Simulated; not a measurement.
# CH4AlNO (SMILES N=C[O][AlH2]): what the fields show

```yaml
atoms:
  - { symbol: N, position_ang: [-0.0563, 1.9265, -0.0674] }
  - { symbol: C, position_ang: [0.6345, 1.0388, 0.4967] }
  - { symbol: O, position_ang: [0.3629, -0.2650, 0.6427] }
  - { symbol: Al, position_ang: [-0.3201, -1.5184, -0.2959] }
  - { symbol: H, position_ang: [-0.9202, 1.5462, -0.4557] }
  - { symbol: H, position_ang: [1.5810, 1.3168, 0.9638] }
  - { symbol: H, position_ang: [-0.4962, -2.8865, 0.4587] }
  - { symbol: H, position_ang: [-0.6934, -1.2156, -1.7987] }
```

Geometry: PBE0-D4/def2-TZVP.

These are results of RKS PBE0-D4/def2-TZVPP, not measurements.

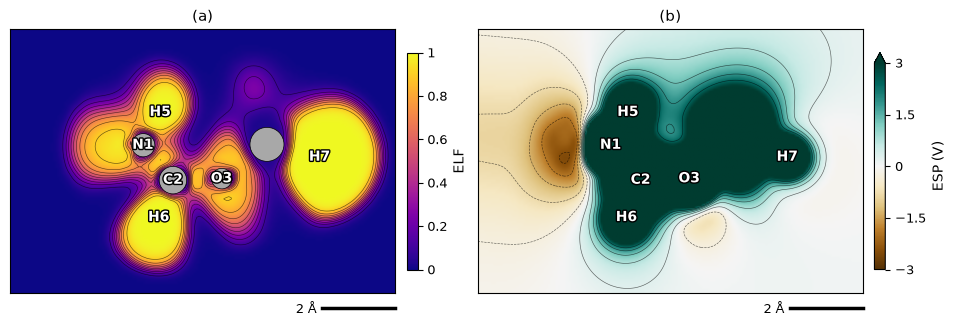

Figure 1. (a) electron localisation function; (b) electrostatic potential on the plane of atoms N1, C2 and H6. Grey discs cover the atomic cores in the ELF map.

Q: What do the fields say about this system?

A: The section cuts through N, C, O and H sites. C–N (1.26 Å): the ELF peaks at about 0.90 between the atoms (a multiple bond). C–O (1.34 Å): the ELF peaks at about 0.85 between the atoms; a shared but strongly polarised pair. N–H (1.02 Å): the ELF climbs to about 1 towards the hydrogen, as it does in any bond to H (a covalent bond by its length). C–H (1.09 Å): the ELF climbs to about 1 towards the hydrogen (an ordinary covalent bond to hydrogen). The ELF also peaks beside O3 and N1, away from the bonds: lone-pair regions. In this plane, outside the dense part of the molecule, the potential is most negative (−2.5 V) near N1.

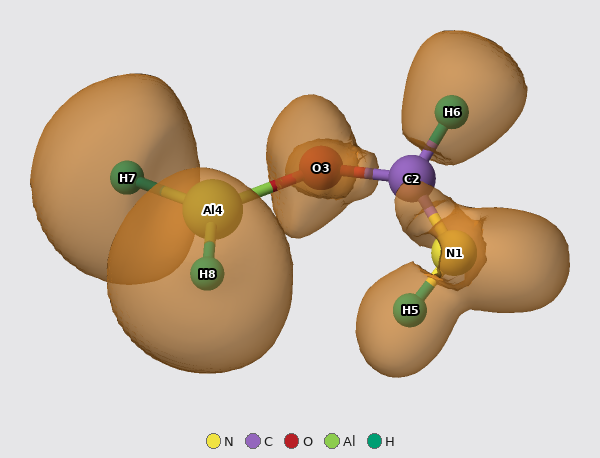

Figure 2. Isosurface of the ELF at 0.75 (orange), seen at a tilt. Core shells and regions of very low density are left out.

Q: Identify the bonds, lone pairs and shells in this picture.

A: The surface consists of three regions around hydrogen nuclei, one region on O in which the atom's valence shell and bonds are merged and one joined region spread over several atoms (H, N), in which their bonds and any lone pairs are merged.

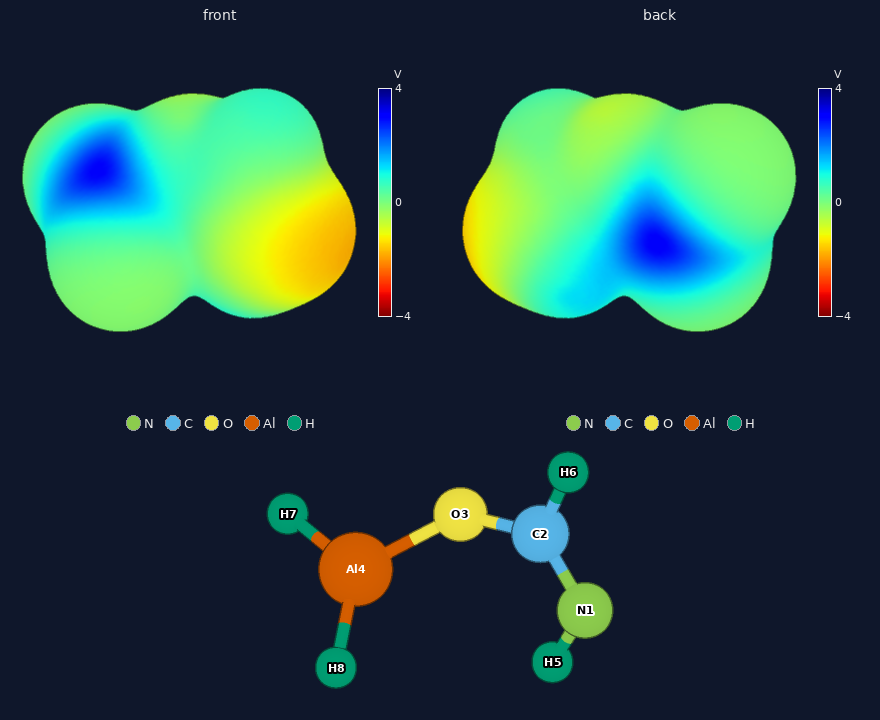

Figure 3. The electrostatic potential painted on the density surface at 0.001 e/bohr³, seen from the front and from behind; the colour scale runs from red (negative) to blue (positive). The bare structure is drawn below in the same view.

Q: Where is the surface potential most negative and most positive?

A: The most negative region (about −1.8 V, or −42 kcal/mol for a unit charge) lies over N1, the most positive (about +3.0 V, or +69 kcal/mol for a unit charge) over Al4. N1 is a likely acceptor of a hydrogen bond.

The PBE0-D4/def2-TZVPP single point behind this (8 atoms in its input) needed 2.8 s of wall time on 2 threads of Arm Neoverse V1. Command: `dft run in.yaml --threads 2 --pin off --events-out ev --progress --plain --max-ram 4352MiB`. The host was shared, and the program was a development build.
